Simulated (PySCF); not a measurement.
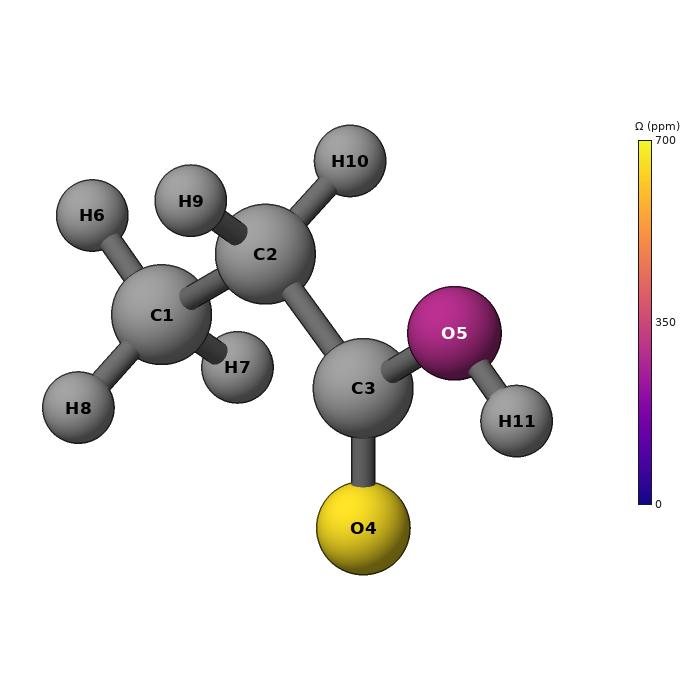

The O atoms are coloured by the span of their shielding tensor. Computed geometry: GFN2-xTB optimisation. No frequency run is at hand to confirm it as a minimum. Properties computed with GIAO PBE0/pcSseg-1 NMR shielding, non-relativistic, gas phase (PySCF 2.14.0). Principal shieldings σ11 ≤ σ22 ≤ σ33, span Ω = σ33 − σ11, skew κ = 3(σiso − σ22)/Ω.

Question. Which O atom has the most anisotropic shielding?

Answer. O4, with a span of 655 ppm.

Give the shielding tensors of the O atoms.

| atom | σ11 | σ22 | σ33 | σiso | Ω | κ |
| --- | --- | --- | --- | --- | --- | --- |
| O4 | −369.6 | −220.0 | 285.8 | −101.3 | 655.3 | 0.54 |
| O5 | −28.0 | 145.8 | 262.7 | 126.8 | 290.7 | −0.20 |

Shieldings and span in ppm.

The PBE0/pcSseg-1 NMR shielding run behind this (11 atoms in its input) needed 8.9 s on one thread (processor not recorded).
